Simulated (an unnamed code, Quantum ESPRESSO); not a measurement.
# BN(110), H on both faces: the vacuum level over the valence top of the mesh at a withheld member of a series

How the rows were computed: Quantum ESPRESSO 7.5, PBE, GBRV ultrasoft. All atoms relax in a periodic cell with 16 Å of vacuum in the starting cell; runs with a sawtooth field of 0 and 0.1 V/Å and a dipole correction follow on the relaxed atoms, and bands along a path. Fermi-Dirac smearing of 0.002 Ry. The slabs take the lattice constants of the bulk relaxed by the same program. The series steps the number of layers.

| number of layers | vacuum level over the valence top of the mesh (eV) |
| --- | --- |
| 3 layers | 5.759 |
| 4 layers | 5.537 |
| 5 layers | 5.405 |
| 6 layers | 5.338 |
| 7 layers | 5.293 |
| 8 layers | 5.266 |
| 9 layers | 5.247 |

**Question.** What is the vacuum level over the valence top of the mesh at 11 layers?

By hand: The rows at 8 layers and 9 layers give a slope of (5.247 − (5.266))/(9 − (8)) = −0.019, so a straight line gives 5.209 eV. A parabola through these and the row at 7 layers gives 5.233 eV.

**Check.** 5.228 eV. The line misses by −0.019 and the parabola by +0.005 eV. The parabola does better.

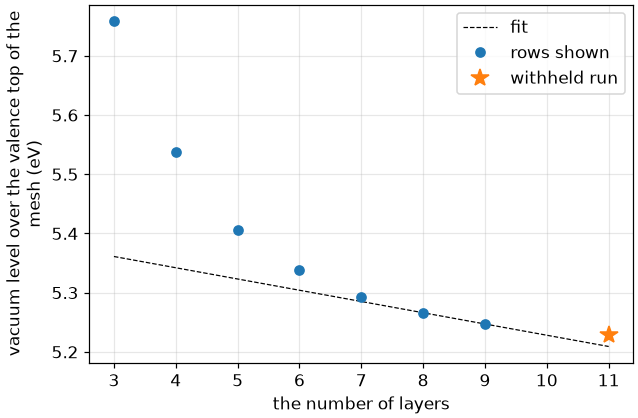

The rows shown, the fit and the withheld run.

**Limits.** Semilocal gaps are too small; no spin-orbit coupling; every broken bond is capped, which crowds large atoms; the ions are held in the field.

Wall times in the study that this comes from, which may hold more runs than are used here (PBE, 10 to 26 atoms), all on 4 MPI ranks of Arm Neoverse V2, shared host:

| program | run | k-mesh | cutoff | runs | wall time |
| --- | --- | --- | --- | --- | --- |
| Quantum ESPRESSO's pw.x | relaxation of atoms | 6×8×1 | 40 Ry | 8 | 52 s to 6.4 min each |
| Quantum ESPRESSO's pw.x | SCF | 6×8×1 | 40 Ry | 16 | 9.6 to 72 s each |
| Quantum ESPRESSO's pp.x | post-processing | – | – | 16 | 0.73 to 0.79 s each |
| Quantum ESPRESSO's pw.x | bands at fixed density | – | 40 Ry | 8 | 12 to 83 s each |

Each time is that of one step. Some steps read the files of earlier runs, which need not all be listed here.
